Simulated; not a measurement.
# Bands of In₂Se₃ quintuple layer bilayer along high-symmetry lines

In₂Se₃ quintuple layer bilayer, a = 3.959 Å in the plane. These bands were calculated with the r²SCAN functional (a plane-wave cutoff of 500 eV and 12 × 12 × 1 k-points). Zero is the top of the valence band.

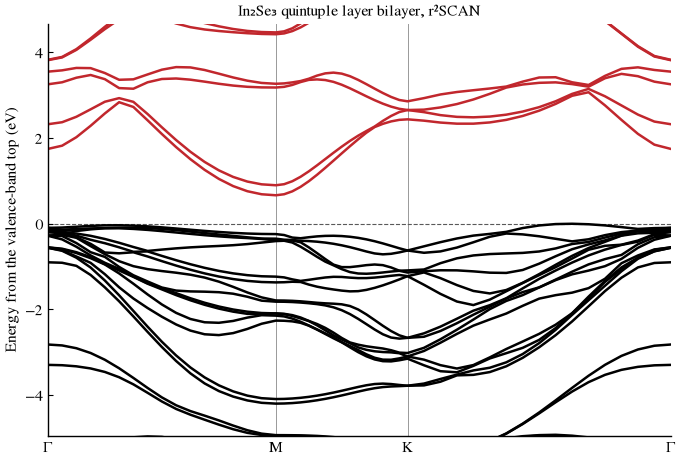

## Exercises

1. Where on the path is the highest filled state?
2. Where is the bottom of the conduction band?
3. Is the gap on this path direct, and how large is it?

## Answers

1. Between Γ and K (about 37 % of the way from Γ).
2. At M.
3. Indirect, 0.67 eV; the smallest vertical gap is 0.91 eV.

Spin–orbit coupling is left out.

Run time: 77 s on 4 threads of Intel Xeon Platinum 8488C (Sapphire Rapids), shared host (SCF, bands and DOS, r2SCAN-D4, In2Se3, 10 atoms, k-mesh 12×12×1, cutoff 500 eV).
